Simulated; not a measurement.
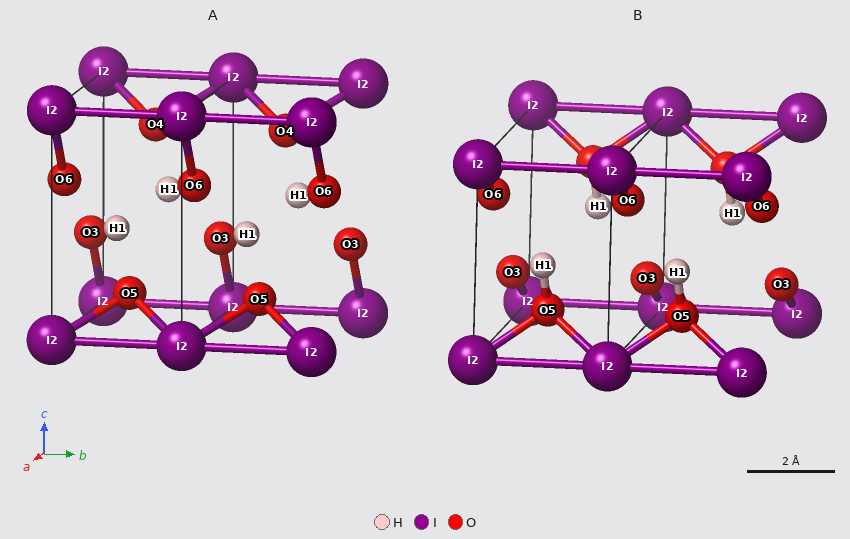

Two geometries of crystalline HIO$_{4}$ (built on the CaPbI4-10 type type), drawn at one scale. One is the start of a relaxation, the other its converged end. The picture is a ball-and-stick view of the cell of the calculation, repeated 1 × 2 × 1 with one cell outlined, seen slightly off an axis.

The calculation used DFT, PBEsol, plane waves, PAW. Set-up: plane-wave cutoff 420 eV; k-point mesh 4 × 6 × 4; occupations fermi dirac; smearing width 0.03 eV; no spin polarisation; cell and atoms relaxed; force threshold 0.01 eV/Å; at most 120 steps.

Q: Which geometry has the lower energy?

A: Structure B is the relaxed one. After 29 accepted moves (38 points after the start) the energy has fallen by 921 meV per atom. The largest force component goes from 2.3 to 0.0014 eV/Å. Pressure: −22.60 GPa at the start and 0.01 GPa at the end. The line search rejected the trial steps at points 9, 28, 32 of the run. The SCF was repeated 6 times at an unchanged geometry on a basis and grid sized afresh for the cell, which shifted the energy by 1.5 meV per atom at most. The largest moves relative to the cell, 0.74 Å, are those of O4 and O5. O4 goes along [−2 0 −1]. H and I stay in place. The drawn cell changes as follows: a 4.963 → 5.324 Å (+7.3 %), b 3.102 → 3.208 Å (+3.4 %), c 5.417 → 4.559 Å (−15.8 %), β 90.2° → 100.4°; the volume changes by −8.1 %. Some distances before and after: H1–O4 2.145 → 1.227 Å, I2–O3 2.206 → 1.762 Å, I2–O4 2.203 → 2.087 Å, I2–I2 3.102 → 3.208 Å. New bonds form: H1–O4 (2.15 → 1.23 Å), H1–O5 (2.15 → 1.23 Å). Bond angles that change, for instance: I2–O5–I2 89.5° → 100.4°. The space group stays P2/m (No. 10). The run took 54 s on 2 threads of Intel(R) Xeon(R) 6975P-C (Granite Rapids), with other jobs on the host, peak memory 0.46 GiB.
